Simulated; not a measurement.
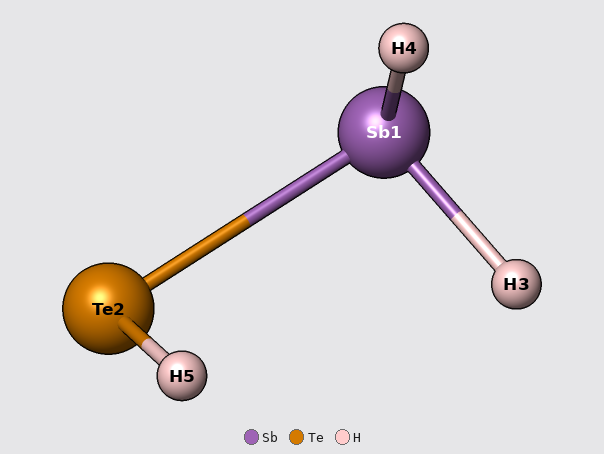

Sticks follow a distance rule. Harmonic vibrations computed with RKS PBE0-D4/def2-TZVP, core potentials on Sb, Te at a stationary point of the same level.

Q: Minimum or transition state?

A: A minimum: no imaginary frequency, and the lowest mode lies at 188 cm⁻¹.

Q: How many vibrational modes are there, and where do they lie?

A: 9 modes: 188, 190, 478, 546, 604, 846, 1962, 1966, 2154 cm⁻¹.

The PBE0-D4/def2-TZVP vibrational analysis behind this (5 atoms in its input) needed 47 s on 2 threads of Arm Neoverse V2. The host was shared with other jobs. The program was a development build.
